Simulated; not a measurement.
## C2H18N6Ni: one change and its effect

System: C2H18N6Ni, charge +2.
Method of run 1: RHF/def2-TZVP.

The geometry comes from this level: PBE-D4/def2-SVP. Text and figures count atoms from 1; the logs count them from 0 in places.

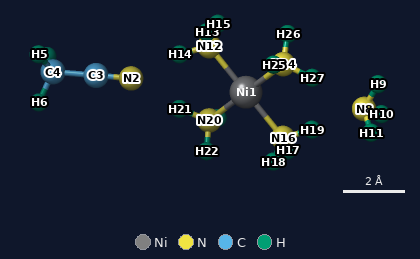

**Figure 1.** The input geometry (ball-and-stick view, seen at a tilt; atoms are numbered from 1 in the order of the input). Sticks mark near contacts.

**The input, run 1**
```yaml
crystal:
  periodic: [false, false, false]
  atoms:
    - {symbol: Ni, position_ang: [-0.062435, -0.070695, -0.684843]}
    - {symbol: N, position_ang: [0.515205, 0.559869, 3.139689]}
    - {symbol: C, position_ang: [0.628604, 0.683313, 4.299260]}
    - {symbol: C, position_ang: [0.769155, 0.833623, 5.732266]}
    - {symbol: H, position_ang: [1.090740, -0.127107, 6.184661]}
    - {symbol: H, position_ang: [-0.202950, 1.129199, 6.177720]}
    - {symbol: H, position_ang: [1.524684, 1.611311, 5.965304]}
    - {symbol: N, position_ang: [-0.775809, -0.837117, -4.621932]}
    - {symbol: H, position_ang: [-0.098403, -1.465766, -5.084395]}
    - {symbol: H, position_ang: [-0.698459, 0.039333, -5.163938]}
    - {symbol: H, position_ang: [-1.693369, -1.228443, -4.891863]}
    - {symbol: N, position_ang: [1.349839, -0.552484, 0.549136]}
    - {symbol: H, position_ang: [1.544251, -1.565590, 0.604636]}
    - {symbol: H, position_ang: [1.140774, -0.249981, 1.532152]}
    - {symbol: H, position_ang: [2.252439, -0.107279, 0.307344]}
    - {symbol: N, position_ang: [-1.468342, 0.403637, -1.929072]}
    - {symbol: H, position_ang: [-1.606234, 1.420850, -2.047332]}
    - {symbol: H, position_ang: [-2.390170, 0.026859, -1.646651]}
    - {symbol: H, position_ang: [-1.278009, 0.019433, -2.890419]}
    - {symbol: N, position_ang: [-0.672270, 1.283345, 0.557372]}
    - {symbol: H, position_ang: [-0.346289, 1.100240, 1.538810]}
    - {symbol: H, position_ang: [-1.699046, 1.378719, 0.617892]}
    - {symbol: H, position_ang: [-0.317569, 2.225695, 0.317540]}
    - {symbol: N, position_ang: [0.540030, -1.418072, -1.940101]}
    - {symbol: H, position_ang: [0.250950, -2.372227, -1.661893]}
    - {symbol: H, position_ang: [1.565397, -1.460101, -2.060506]}
    - {symbol: H, position_ang: [0.137274, -1.260566, -2.900839]}
basis:
  gaussian: {orbitals: def2-TZVP, initial_orbitals: start.molden}
total_charge: 2
hamiltonian: {xc: hf}
scf: {omitted_lower_state_checks: [starts]}
output: {orbitals: {seedname: orbitals}}
```

Command:
```bash
dft run in.yaml --threads 4 --pin off --events-out ev --progress --plain --max-ram 9574MiB
```

Hardware: 4 threads of Arm Neoverse V1, 23 GiB of memory available, shared host.

**Output (run 1)**
```
Functional definition: HF
  exchange = exact_x
  correlation = 0
these checks for a lower state are left out or cut short: starts
2969 factors; their error is unknown
mean field evaluation 1: about -52229.1303 eV, gradient 4.2e1 eV
mean field evaluation 2: about -52232.0136 eV, gradient 2.9e0 eV
mean field evaluation 4: about -52232.6325 eV, gradient 7.8e-1 eV
mean field evaluation 8: about -52232.6332 eV, gradient 6.3e-3 eV
mean field -52232.63318793 eV, -1919.5138651060 hartree, gradient 7.8e-5 eV, S^2 0.000000; 0 other end points of the search recorded, 0 dependent functions left out
reference -52232.63318793 eV, -1919.5138651060 hartree; 49, 49 occupied and 352, 352 virtual orbitals, 2969 factors
Total energy: -52232.63318793 eV, -1919.5138651060 hartree
Checks for a lower state left out: starts
```

The input of run 2 differs as follows (lines with − go, lines with + come):
```diff
-  gaussian: {orbitals: def2-TZVP, initial_orbitals: start.molden}
+  gaussian: {orbitals: STO-3G, initial_orbitals: start.molden}
```

How does run 2 compare with run 1?

The total energy of run 2 is 13882.2 kcal/mol higher, which measures the change of basis and not a stability. The HOMO goes from −18.92 to −10.65 eV. The LUMO goes from −4.67 to −2.89 eV. The basis functions go from 401 to 76.

**Output (run 2)**
```
Functional definition: HF
  exchange = exact_x
  correlation = 0
these checks for a lower state are left out or cut short: starts
973 factors; integrals over basis functions are off by at most 3.7e-4 eV
mean field evaluation 1: about -51611.9030 eV, gradient 7.1e1 eV
mean field evaluation 2: about -51628.5362 eV, gradient 1.9e1 eV
mean field evaluation 4: about -51630.1947 eV, gradient 3.3e-3 eV
mean field -51630.64349185 eV, -1897.3911518184 hartree, gradient 2.4e-5 eV, S^2 0.000000; 0 other end points of the search recorded, 0 dependent functions left out
reference -51630.64349185 eV, -1897.3911518184 hartree; 49, 49 occupied and 27, 27 virtual orbitals, 973 factors
Total energy: -51630.64349185 eV, -1897.3911518184 hartree
Checks for a lower state left out: starts
```

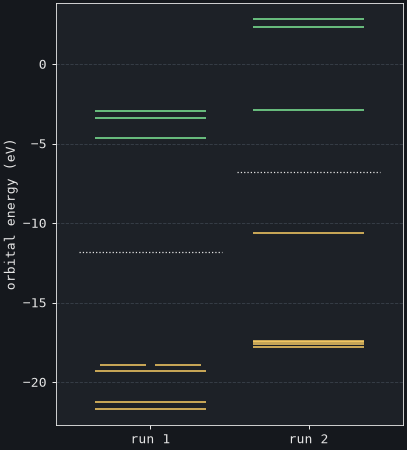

**Figure 2.** The five highest filled and three lowest empty orbital energies of the two runs; the dotted lines part filled from empty levels. The HOMO–LUMO gap is 14.24 eV in run 1 and 7.76 eV in run 2.

**The two runs side by side**

```csv
quantity,run 1,run 2
outcome,converged,converged
total energy (hartree),−1919.513865,−1897.391152
HOMO (eV),−18.92,−10.65
LUMO (eV),−4.67,−2.89
basis functions,401,76
wall time (shared host),37 s,1.1 s
```

For both runs: A multiply charged ion in the gas phase: its levels are not those in solution or in a crystal.
